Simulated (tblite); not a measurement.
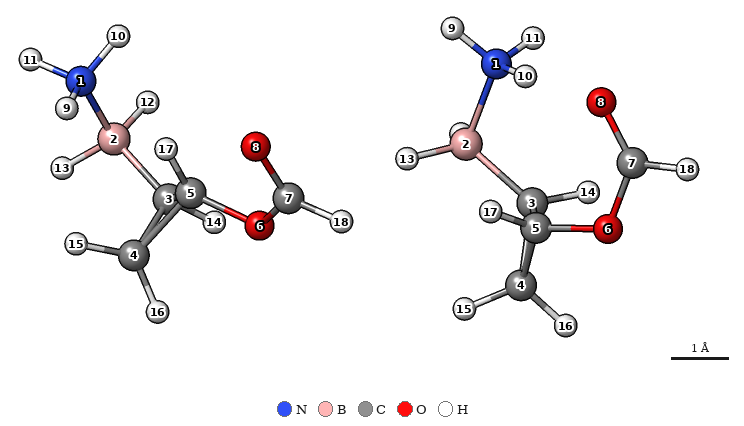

Two geometries of C₄H₁₀BNO₂, drawn at one scale. One is the start of a relaxation, the other its converged end. A ball-and-stick model, seen from a free direction.

Method: tblite, GFN2-xTB geometry optimisation, gas phase. 

**Which geometry has the lower energy?**

The right one is the relaxed one. Over 223 geometry steps the energy falls by 115.7 kJ/mol. H11 moves most after the best rigid fit: 2.33 Å. By element the largest moves are H 2.33 Å, O 1.53 Å, C 0.90 Å, N 0.83 Å, B 0.57 Å. Some distances before and after: N1–B2 1.517 → 1.646 Å, O6–C7 1.399 → 1.303 Å, C4–C5 1.549 → 1.490 Å, C7–O8 1.265 → 1.208 Å. Among the angles between lasting bonds that change: N1–B2–C3 114.5° → 102.4°, H15–C4–H16 123.6° → 114.2°, O6–C7–H18 118.9° → 110.2°. Among other motions, torsion angles change about N1–B2 by about 120°, B2–C3 by about 80°, C5–O6 by about 75°.

The GFN2-xTB geometry optimisation behind this (18 atoms in its input) needed 0.73 s (wall time) on one thread of AMD EPYC 9R45, with a peak memory of 0.18 GiB. The host was shared with other jobs.
